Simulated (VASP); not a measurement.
## Zn (Zinc): convergence with the precision settings and SCF solver

How sensitive are energy, pressure and forces of Zn (Zinc) to the precision settings and SCF solver? The series runs use LDA. The precision settings tried: PREC = Low; PREC = Medium; PREC = Normal; PREC = Single; PREC = Accurate; LREAL = Auto; ADDGRID = .TRUE.; LASPH = .TRUE.. The SCF solver tried: ALGO = Normal; ALGO = Fast; ALGO = VeryFast; ALGO = All; ALGO = Damped; AMIX = 0.1, BMIX = 0.01; AMIX = 0.8; IMIX = 1, AMIX = 0.2. The atoms of the start are displaced at random from the sites of a P6_3/mmc cell.

Program: VASP 6.6.1. Level of theory: LDA; plane waves and PAW (Zn). Results are calculated unless marked as measured.

The database entry behind the starting cell differs from later determinations by our own check (about 0.3 % long), so it need not match the best structure at ambient conditions.

**1. The starting structure**

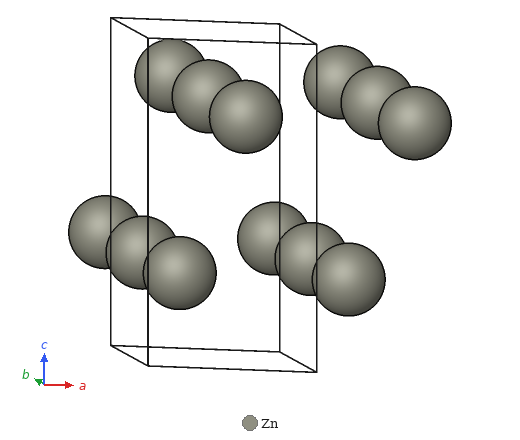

The starting structure, seen slightly off an axis (zinc grey). 2×3×1 cells are drawn.

Structure file:

```cif
data_structure
_symmetry_space_group_name_H-M 'P 1'
_symmetry_Int_Tables_number 1
_cell_length_a 2.6700
_cell_length_b 2.6700
_cell_length_c 4.9660
_cell_angle_alpha 90.000
_cell_angle_beta 90.000
_cell_angle_gamma 120.000
_cell_volume 30.66
loop_
_atom_site_label
_atom_site_type_symbol
_atom_site_fract_x
_atom_site_fract_y
_atom_site_fract_z
_atom_site_occupancy
Zn1 Zn 0.33208 0.65308 0.24893 1
Zn2 Zn 0.65590 0.34680 0.75108 1
```

**2. Precision settings: PREC = Low**

PREC sets the FFT grids, and LREAL, ADDGRID and LASPH trade speed for accuracy. LDA, the lowest rung, knows the local density alone.

Contents of INCAR:

```
SYSTEM = Zn
PREC = Low
ENCUT = 400
EDIFF = 1E-06
NELM = 100
ISMEAR = -1
SIGMA = 0.05
LREAL = .FALSE.
ALGO = Normal
GGA = CA
NBANDS = 18
LORBIT = 11
LWAVE = .FALSE.
LCHARG = .FALSE.
KPAR = 2
ISIF = 2
```

Contents of POSCAR:

```
Zn
1.0
    2.6700000000      0.0000000000      0.0000000000
   -1.3350000000      2.3122878281      0.0000000000
    0.0000000000      0.0000000000      4.9660000000
Zn
2
Direct
    0.3320840000      0.6530760000      0.2489310000
    0.6559030000      0.3467980000      0.7510750000
```

Contents of KPOINTS:

```
Automatic mesh
0
Gamma
8 8 4
0 0 0
```

PAW data sets: Zn (PBE family, release 64).

On the command line:

```console
> mpirun -np 2 vasp_std
```

What it wrote:

```text
[banner, memory and clock lines left out]
running    2 mpi-ranks, on    1 nodes
 distrk:  each k-point on    1 cores,    2 groups
 distr:  one band on    1 cores,    1 groups

 POSCAR found type information on POSCAR Zn
 POSCAR found :  1 types and       2 ions
|                                                                             |
|               ----> ADVICE to this user running VASP <----                  |
|                                                                             |
|     You enforced a specific xc type in the INCAR file but a different       |
|     [... a line on the potential file left out ...]
|     I HOPE YOU KNOW WHAT YOU ARE DOING!                                     |
|                                                                             |

 LDA part: xc-table for (Slater(with rela. corr.)+CA(PZ))
 , standard interpolation
 POSCAR, INCAR and KPOINTS ok, starting setup
 FFT: planning ... GRIDC
 FFT: planning ... GRID_SOFT
 FFT: planning ... GRID
 WAVECAR not read
 entering main loop
       N       E                     dE             d eps       ncg     rms          rms(c)
DAV:   1     0.958932284259E+02    0.95893E+02   -0.10769E+04  4912   0.177E+03
DAV:   2    -0.339072551631E+00   -0.96232E+02   -0.93894E+02  4782   0.268E+02
DAV:   3    -0.400573049209E+01   -0.36667E+01   -0.36550E+01  5340   0.619E+01
DAV:   4    -0.402388698799E+01   -0.18156E-01   -0.18152E-01  5152   0.455E+00
DAV:   5    -0.402391031005E+01   -0.23322E-04   -0.23322E-04  5070   0.141E-01    0.416E+00
DAV:   6    -0.368834457111E+01    0.33557E+00   -0.15246E+00  5106   0.260E+01    0.286E+00
DAV:   7    -0.367108836234E+01    0.17256E-01   -0.55390E-02  6016   0.414E+00    0.149E+00
DAV:   8    -0.366268494151E+01    0.84034E-02   -0.38101E-03  5842   0.796E-01    0.655E-02
DAV:   9    -0.366263202468E+01    0.52917E-04   -0.35170E-04  5600   0.241E-01    0.346E-02
DAV:  10    -0.366263677800E+01   -0.47533E-05   -0.28326E-05  4916   0.464E-02    0.503E-03
DAV:  11    -0.366263640589E+01    0.37212E-06   -0.29199E-06  4416   0.288E-02
   1 F= -.36626364E+01 E0= -.36604339E+01  d E =-.440502E-02
```

The job ended after 9.8 s (2 MPI ranks of AMD EPYC 7R43, shared host; peak memory 0.2 GiB; 19 s of CPU time).

The logs omit lines about the potential files and the build; timing stands in the text.

Parts of OUTCAR (step 2):

```text
ion  position               nearest neighbor table
   1  0.332  0.653  0.249-   2 2.87   2 2.89   2 2.93   2 2.94   2 2.95   2 2.97
   2  0.656  0.347  0.751-   1 2.87   1 2.89   1 2.93   1 2.94   1 2.95   1 2.97

  LATTYP: Found a hexagonal cell.
 ALAT       =     2.6700000000
 C/A-ratio  =     1.8599250936

 Subroutine GETGRP returns: Found  2 space group operations
 (whereof  1 operations were pure point group operations)

The static configuration has the point symmetry C_1 .
 The point group associated with its full space group is S_2 .

 Found    132 irreducible k-points:

   k-points           NKPTS =    132   k-points in BZ     NKDIM =    132   number of bands    NBANDS=     18

   dimension x,y,z NGX =    14 NGY =   14 NGZ =   24
   dimension x,y,z NGXF=    16 NGYF=   16 NGZF=   30

   ENCUT  =  400.0 eV  29.40 Ry    5.42 a.u.   4.35  4.35  8.10*2*pi/ulx,y,z

   NELECT =      24.0000    total number of electrons

 k-points in reciprocal lattice and weights: Automatic mesh
   0.00000000  0.00000000  0.00000000       0.004
   0.12500000  0.00000000  0.00000000       0.008
   0.00000000  0.12500000  0.00000000       0.008
  -0.12500000  0.12500000  0.00000000       0.008
   0.25000000  0.00000000  0.00000000       0.008
   0.00000000  0.25000000  0.00000000       0.008
  -0.25000000  0.25000000  0.00000000       0.008
   0.37500000 -0.00000000  0.00000000       0.008
   0.00000000  0.37500000  0.00000000       0.008
[...]
-0.25000000 -0.37500000  0.50000000       0.008
   0.37500000  0.37500000  0.50000000       0.008

 average (electrostatic) potential at core
       1 -36.6535       2 -36.6535

 E-fermi :   2.5564

 k-point     1 :       0.0000    0.0000    0.0000
  band No.  band energies     occupation
    ...
      9      -4.6364      2.00000
     10      -4.4770      2.00000
     11      -4.4350      2.00000
     12      -0.9087      2.00000
     13      -0.4455      2.00000
     14      16.0678      0.00000
     15      19.7318      0.00000
     16      19.8366      0.00000
     17      20.0362      0.00000
     18      21.3692      0.00000

 k-point     2 :       0.1250    0.0000    0.0000
  band No.  band energies     occupation
    ...
      9      -4.7006      2.00000
     10      -4.6456      2.00000
     11      -4.4479      2.00000
     12      -0.2226      2.00000
     13      -0.1911      2.00000
     14      14.9886      0.00000
     15      16.5241      0.00000
     16      17.4136      0.00000
     17      19.2345      0.00000
     18      19.9731      0.00000

 k-point     3 :       0.0000    0.1250    0.0000
  band No.  band energies     occupation
    ...
      9      -4.7110      2.00000
     10      -4.6437      2.00000
     11      -4.4401      2.00000
     12      -0.2253      2.00000
     13      -0.1912      2.00000
     14      14.9916      0.00000
     15      16.5281      0.00000
     16      17.3953      0.00000
     17      19.2671      0.00000
     18      19.9854      0.00000

  Total       -1.7052988     -1.7282998     -1.8697285     -0.0208090      0.0003072     -0.0028366
  in kB      -89.1150806    -90.3170593    -97.7078050     -1.0874334      0.0160559     -0.1482347
  external PRESSURE =     -92.3799816 kB  Pullay stress =       0.0000000 kB

  energy-cutoff  :      400.00
  volume of cell :       30.66
      direct lattice vectors                 reciprocal lattice vectors
     2.670000000  0.000000000  0.000000000     0.374531835  0.216236056  0.000000000
    -1.335000000  2.312287828  0.000000000     0.000000000  0.432472112  0.000000000
     0.000000000  0.000000000  4.966000000     0.000000000  0.000000000  0.201369311

 POSITION                                       TOTAL-FORCE (eV/Angst)
 -----------------------------------------------------------------------------------
      0.01481      1.51010      1.23619        -0.030693      0.023887      0.024071
      1.28829      0.80190      3.72984         0.030693     -0.023887     -0.024071
 -----------------------------------------------------------------------------------
    total drift:                               -0.000239     -0.007757     -0.000139

  FREE ENERGIE OF THE ION-ELECTRON SYSTEM (eV)
  ---------------------------------------------------
  free  energy   TOTEN  =        -3.6626364059 eV

  energy  without entropy=       -3.6582313812  energy(sigma->0) =       -3.66043389

 total charge
# of ion       s       p       d       tot
------------------------------------------
    1        0.611   0.442   9.727  10.780
    2        0.611   0.442   9.727  10.780
--------------------------------------------------
tot          1.223   0.883  19.454  21.560

[... 3 further parts left out ...]
```

The k-mesh is coarse for a metal. The PAW data sets were made with PBE, though LDA sets exist; this is a small mismatch.

Numbers from this step:

```
SCF cycles              : 11
electrons               : 24
bands                   : 18
irreducible k-points    : 132
symmetry operations     : 2
free energy (TOTEN)     : -3.663 eV
energy at zero smearing : -3.660 eV
Fermi energy            : 2.556 eV
pressure                : -9.238 GPa
metallic                : yes
```

The series starts at -1.8302 eV an atom and -9.24 GPa, after 11 cycles in 9.8 s.

**3. Precision settings: PREC = Medium**

INCAR, as its differences from that of step 2:

```diff
@@ -1,3 +1,3 @@
 SYSTEM = Zn
-PREC = Low
+PREC = Medium
 ENCUT = 400
```

POSCAR is that of step 2.

KPOINTS is that of step 2.

On the command line:

```console
> mpirun -np 2 vasp_std
```

What it wrote:

```text
[banner, memory and clock lines left out]
running    2 mpi-ranks, on    1 nodes
[...]
[... a notice as in an earlier step ...]

 LDA part: xc-table for (Slater(with rela. corr.)+CA(PZ))
 , standard interpolation
 POSCAR, INCAR and KPOINTS ok, starting setup
[...]
entering main loop
       N       E                     dE             d eps       ncg     rms          rms(c)
DAV:   1     0.958968961015E+02    0.95897E+02   -0.10769E+04  4912   0.177E+03
DAV:   2    -0.335543463807E+00   -0.96232E+02   -0.93894E+02  4782   0.268E+02
DAV:   3    -0.400218774176E+01   -0.36666E+01   -0.36550E+01  5340   0.619E+01
DAV:   4    -0.402034377505E+01   -0.18156E-01   -0.18152E-01  5152   0.455E+00
[...]
DAV:   9    -0.365872473925E+01    0.53001E-04   -0.35209E-04  5590   0.242E-01    0.346E-02
DAV:  10    -0.365872950110E+01   -0.47618E-05   -0.28440E-05  4920   0.466E-02    0.502E-03
DAV:  11    -0.365872913020E+01    0.37090E-06   -0.29064E-06  4418   0.287E-02
   1 F= -.36587291E+01 E0= -.36565254E+01  d E =-.440754E-02
```

Wall time 9.4 s (2 MPI ranks); peak memory 0.2 GiB; 18 s of CPU time.

OUTCAR, selected parts (step 3):

```text
  Total       -1.7067811     -1.6743834     -1.8240492      0.0130776      0.0019773     -0.0021617
  in kB      -89.1925432    -87.4995099    -95.3207067      0.6834051      0.1033291     -0.1129677
  external PRESSURE =     -90.6709200 kB  Pullay stress =       0.0000000 kB

 POSITION                                       TOTAL-FORCE (eV/Angst)
 -----------------------------------------------------------------------------------
      0.01481      1.51010      1.23619        -0.003745      0.017985      0.014314
      1.28829      0.80190      3.72984         0.003745     -0.017985     -0.014314
 -----------------------------------------------------------------------------------
    total drift:                                0.000381     -0.000536      0.000015

  FREE ENERGIE OF THE ION-ELECTRON SYSTEM (eV)
  ---------------------------------------------------
  free  energy   TOTEN  =        -3.6587291302 eV

  energy  without entropy=       -3.6543215901  energy(sigma->0) =       -3.65652536

[... 2 parts as in an earlier step ...]

[... 1 further part left out ...]
[key lines of the parts left out:]
E-fermi :   2.5565
```

Against the first of the series the energy moves by +1.95 meV an atom and the pressure by +0.17 GPa, after 11 cycles in 9.4 s.

**4. Precision settings: PREC = Normal**

INCAR, as its differences from that of step 3:

```diff
@@ -1,3 +1,3 @@
 SYSTEM = Zn
-PREC = Medium
+PREC = Normal
 ENCUT = 400
```

POSCAR is that of step 3.

KPOINTS is that of step 3.

On the command line:

```console
> mpirun -np 2 vasp_std
```

What it wrote:

```text
[... set-up lines as in an earlier step ...]
 entering main loop
       N       E                     dE             d eps       ncg     rms          rms(c)
DAV:   1     0.958974222792E+02    0.95897E+02   -0.10769E+04  4912   0.177E+03
DAV:   2    -0.335007756406E+00   -0.96232E+02   -0.93894E+02  4782   0.268E+02
DAV:   3    -0.400164747898E+01   -0.36666E+01   -0.36550E+01  5340   0.619E+01
DAV:   4    -0.401980354995E+01   -0.18156E-01   -0.18152E-01  5152   0.455E+00
[...]
DAV:   9    -0.365812748837E+01    0.53029E-04   -0.35183E-04  5592   0.242E-01    0.346E-02
DAV:  10    -0.365813224616E+01   -0.47578E-05   -0.28428E-05  4916   0.465E-02    0.502E-03
DAV:  11    -0.365813187482E+01    0.37134E-06   -0.29130E-06  4408   0.288E-02
   1 F= -.36581319E+01 E0= -.36559285E+01  d E =-.440670E-02
```

The job ended after 17 s (2 MPI ranks; peak memory 0.2 GiB).

From OUTCAR (step 4):

```text
  Total       -1.7108680     -1.6696237     -1.8596918      0.0135287      0.0021351     -0.0022619
  in kB      -89.4061152    -87.2507767    -97.1833111      0.7069788      0.1115753     -0.1182012
  external PRESSURE =     -91.2800677 kB  Pullay stress =       0.0000000 kB

 POSITION                                       TOTAL-FORCE (eV/Angst)
 -----------------------------------------------------------------------------------
      0.01481      1.51010      1.23619        -0.028856      0.027259      0.019084
      1.28829      0.80190      3.72984         0.028856     -0.027259     -0.019084
 -----------------------------------------------------------------------------------
    total drift:                               -0.000619     -0.000873      0.000100

  FREE ENERGIE OF THE ION-ELECTRON SYSTEM (eV)
  ---------------------------------------------------
  free  energy   TOTEN  =        -3.6581318748 eV

  energy  without entropy=       -3.6537251698  energy(sigma->0) =       -3.65592852

[... 2 parts as in an earlier step ...]

[... 1 further part left out ...]
[key lines of the parts left out:]
E-fermi :   2.5565
```

Against the first of the series the energy moves by +2.25 meV an atom and the pressure by +0.11 GPa, after 11 cycles in 17 s.

**5. Precision settings: PREC = Single**

INCAR, as its differences from that of step 4:

```diff
@@ -1,3 +1,3 @@
 SYSTEM = Zn
-PREC = Normal
+PREC = Single
 ENCUT = 400
```

POSCAR is that of step 4.

KPOINTS is that of step 4.

On the command line:

```console
> mpirun -np 2 vasp_std
```

What it wrote:

```text
[... set-up lines as in an earlier step ...]
 entering main loop
       N       E                     dE             d eps       ncg     rms          rms(c)
DAV:   1     0.958938565179E+02    0.95894E+02   -0.10769E+04  4912   0.177E+03
DAV:   2    -0.336886647114E+00   -0.96231E+02   -0.93893E+02  4782   0.268E+02
DAV:   3    -0.400382345139E+01   -0.36669E+01   -0.36552E+01  5340   0.619E+01
DAV:   4    -0.402198273905E+01   -0.18159E-01   -0.18155E-01  5152   0.455E+00
[...]
DAV:   9    -0.366058438232E+01    0.52995E-04   -0.35190E-04  5600   0.241E-01    0.346E-02
DAV:  10    -0.366058913764E+01   -0.47553E-05   -0.28377E-05  4916   0.465E-02    0.503E-03
DAV:  11    -0.366058876560E+01    0.37205E-06   -0.29168E-06  4416   0.288E-02
   1 F= -.36605888E+01 E0= -.36583859E+01  d E =-.440570E-02
```

Elapsed: 27 s, on 2 MPI ranks; peak memory 0.21 GiB.

Parts of OUTCAR (step 5):

```text
  Total       -1.6903499     -1.6520228     -1.9234564      0.0323433     -0.0016557      0.0006926
  in kB      -88.3338861    -86.3309933   -100.5155055      1.6901900     -0.0865246      0.0361951
  external PRESSURE =     -91.7267950 kB  Pullay stress =       0.0000000 kB

 POSITION                                       TOTAL-FORCE (eV/Angst)
 -----------------------------------------------------------------------------------
      0.01481      1.51010      1.23619        -0.042335      0.041111      0.021337
      1.28829      0.80190      3.72984         0.042335     -0.041111     -0.021337
 -----------------------------------------------------------------------------------
    total drift:                                0.002981      0.004219      0.000827

  FREE ENERGIE OF THE ION-ELECTRON SYSTEM (eV)
  ---------------------------------------------------
  free  energy   TOTEN  =        -3.6605887656 eV

  energy  without entropy=       -3.6561830629  energy(sigma->0) =       -3.65838591

[... 2 parts as in an earlier step ...]

[... 1 further part left out ...]
[key lines of the parts left out:]
E-fermi :   2.5564
```

Against the first of the series the energy moves by +1.02 meV an atom and the pressure by +0.07 GPa, after 11 cycles in 27 s.

**6. Precision settings: PREC = Accurate**

INCAR, as its differences from that of step 5:

```diff
@@ -1,3 +1,3 @@
 SYSTEM = Zn
-PREC = Single
+PREC = Accurate
 ENCUT = 400
```

POSCAR is that of step 5.

KPOINTS is that of step 5.

On the command line:

```console
> mpirun -np 2 vasp_std
```

What it wrote:

```text
[... set-up lines as in an earlier step ...]
 entering main loop
       N       E                     dE             d eps       ncg     rms          rms(c)
DAV:   1     0.958967118744E+02    0.95897E+02   -0.10769E+04  4912   0.177E+03
DAV:   2    -0.334069911224E+00   -0.96231E+02   -0.93893E+02  4782   0.268E+02
DAV:   3    -0.400099190780E+01   -0.36669E+01   -0.36552E+01  5340   0.619E+01
DAV:   4    -0.401915095064E+01   -0.18159E-01   -0.18155E-01  5152   0.455E+00
[...]
DAV:   9    -0.365746243220E+01    0.53035E-04   -0.35199E-04  5584   0.242E-01    0.346E-02
DAV:  10    -0.365746719290E+01   -0.47607E-05   -0.28459E-05  4916   0.465E-02    0.502E-03
DAV:  11    -0.365746682180E+01    0.37110E-06   -0.29122E-06  4416   0.288E-02
   1 F= -.36574668E+01 E0= -.36552634E+01  d E =-.440684E-02
```

Wall time 16 s (2 MPI ranks); peak memory 0.22 GiB; 30 s of CPU time.

OUTCAR, selected parts (step 6):

```text
  Total       -1.7090482     -1.6664687     -1.8514115      0.0153177      0.0019270     -0.0022709
  in kB      -89.3110147    -87.0859069    -96.7506004      0.8004673      0.1006993     -0.1186735
  external PRESSURE =     -91.0491740 kB  Pullay stress =       0.0000000 kB

 POSITION                                       TOTAL-FORCE (eV/Angst)
 -----------------------------------------------------------------------------------
      0.01481      1.51010      1.23619        -0.029665      0.026047      0.017043
      1.28829      0.80190      3.72984         0.029665     -0.026047     -0.017043
 -----------------------------------------------------------------------------------
    total drift:                                0.000011     -0.000090     -0.000006

  FREE ENERGIE OF THE ION-ELECTRON SYSTEM (eV)
  ---------------------------------------------------
  free  energy   TOTEN  =        -3.6574668218 eV

  energy  without entropy=       -3.6530599852  energy(sigma->0) =       -3.65526340

[... 2 parts as in an earlier step ...]

[... 1 further part left out ...]
[key lines of the parts left out:]
E-fermi :   2.5565
```

Against the first of the series the energy moves by +2.59 meV an atom and the pressure by +0.13 GPa, after 11 cycles in 16 s.

(Part 1 of 3 ends here.)

[Lines on the potential files, build, host, timing and source positions are cut from VASP's logs without a mark.]

[Logs are printed without paths, hosts, clocks, repeated set-up lines and the standing remarks that a program may print on its own settings, such as how far it seeks lower states.]

[Hosts, paths, dates, database ids (printed as entryN), source tags and the programs' standing remarks are cut or masked in the printed files.]

[A measured line is paired with the nearest computed mode of its activity, which favours agreement.]

[In band tables of VASP the shares of atoms and orbitals are scaled to a sum of 1 inside the atoms' spheres.]
